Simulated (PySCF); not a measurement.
NMR shielding calculation of C₂H₄NP

- system: C₂H₄NP
- method: GIAO PBE0/pcSseg-1 NMR shielding, non-relativistic, gas phase (PySCF 2.14.0)

The geometry comes from this level: GFN2-xTB. Figures and captions count atoms from 1; the log counts them from 0 in places.

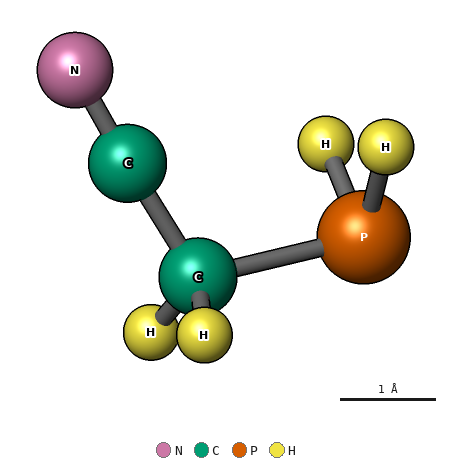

**Figure 1.** The structure as given in the input (ball-and-stick view, seen at a tilt). Bond lengths as drawn: C–C 1.43 Å, C–H 1.09 Å, C–N 1.14 Å, C–P 1.88 Å and H–P 1.40 Å.

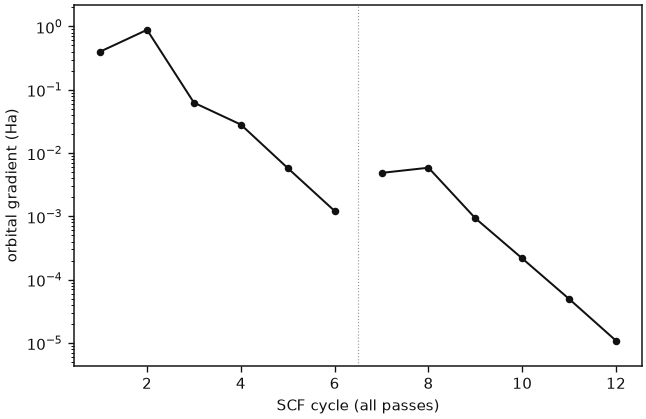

**Figure 2.** Convergence of the self-consistent field: orbital gradient against the SCF cycle. The dotted line marks the change from a coarse to the final integration grid. The first 6 cycles use a coarse grid, the final grid takes over at cycle 7, and the field converges after 12 cycles in all.

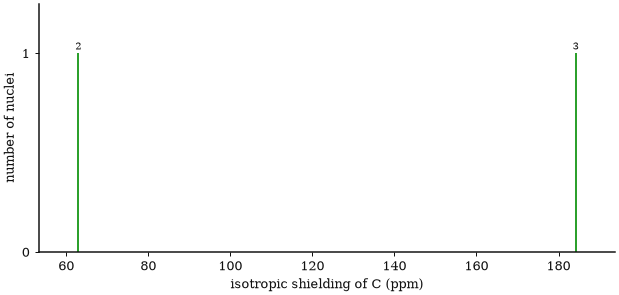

**Figure 3.** Isotropic shieldings of the carbon nuclei in this fixed geometry, labelled by atom number; shielding grows to the right, so chemical shift grows to the left. The least shielded is C2 (62.9 ppm), the most shielded C3 (184.2 ppm).

The input that produced these results follows, with the program's output.

The input
```
{"job": {"kind": "nmr", "xc": "PBE0", "basis": "pcSseg-1"}, "charge": 0, "multiplicity": 1}
N     -1.205169     1.839850     0.612257
C     -0.922202     0.771929     0.315943
C     -0.509137    -0.546931    -0.059311
P      1.349452    -0.602224    -0.344285
H     -1.011313    -0.852436    -0.982285
H     -0.760904    -1.261367     0.730424
H      1.392916     0.561108    -1.115584
H      1.675415     0.099485     0.818276
```

The first line tells a small driver script what to run in PySCF; the rest is the geometry in Å.

Run as:
```bash
OMP_NUM_THREADS=1 python <driver script> task.json out
```

What the program printed
```
coarse grid: 7344 points
cycle   1  E = -474.3091793598  dE =  3.755e-01  |g| = 3.994e-01  |ddm| = 2.553e+00
cycle   2  E = -474.1741589974  dE =  1.350e-01  |g| = 8.825e-01  |ddm| = 1.087e+00
cycle   3  E = -474.3490388057  dE = -1.749e-01  |g| = 6.236e-02  |ddm| = 7.009e-01
cycle   4  E = -474.3498502349  dE = -8.114e-04  |g| = 2.814e-02  |ddm| = 7.676e-02
cycle   5  E = -474.3500468042  dE = -1.966e-04  |g| = 5.779e-03  |ddm| = 2.899e-02
cycle   6  E = -474.3500555260  dE = -8.722e-06  |g| = 1.214e-03  |ddm| = 6.945e-03
final grid: 66824 points
cycle   7  E = -474.3733186696  dE = -1.280e-05  |g| = 4.854e-03  |ddm| = 1.905e-02
cycle   8  E = -474.3733159703  dE =  2.699e-06  |g| = 5.857e-03  |ddm| = 8.967e-03
cycle   9  E = -474.3733245187  dE = -8.548e-06  |g| = 9.306e-04  |ddm| = 5.072e-03
cycle  10  E = -474.3733247009  dE = -1.822e-07  |g| = 2.157e-04  |ddm| = 7.644e-04
cycle  11  E = -474.3733247103  dE = -9.365e-09  |g| = 4.940e-05  |ddm| = 1.863e-04
cycle  12  E = -474.3733247109  dE = -6.419e-10  |g| = 1.081e-05  |ddm| = 5.646e-05
converged SCF energy = -474.3733247109

GIAO shielding tensors (ppm)
atom      isotropic    diamagn.    paramagn.     s11        s22        s33       span
  0 N      -34.609     340.334    -374.943   -206.177   -167.962    270.311    476.488
  1 C       62.936     261.785    -198.849    -62.755    -45.144    296.705    359.460
  2 C      184.157     252.627     -68.470    174.969    182.665    194.838     19.869
  3 P      462.062     964.940    -502.878    383.288    425.928    576.969    193.681
  4 H       29.668      28.976       0.692     24.618     27.776     36.611     11.993
  5 H       29.667      28.983       0.684     24.617     27.775     36.610     11.993
  6 H       28.316      29.650      -1.334     24.210     27.052     33.685      9.474
  7 H       28.315      29.651      -1.336     24.210     27.053     33.683      9.474
```

Results in brief

| quantity | value |
| --- | --- |
| outcome | converged |
| total energy | −474.373325 hartree |
| HOMO | −8.00 eV |
| LUMO | −0.19 eV |
| dipole moment | 2.95 D |
| isotropic shielding, N | −34.6 ppm |
| isotropic shielding, C | 62.9 to 184.2 ppm |
| isotropic shielding, P | 462.1 ppm |
| isotropic shielding, H | 28.3 to 29.7 ppm |
| hardware | 1 CPU thread, shared host |
| wall time | 17 s |
| peak memory | 0.43 GiB |
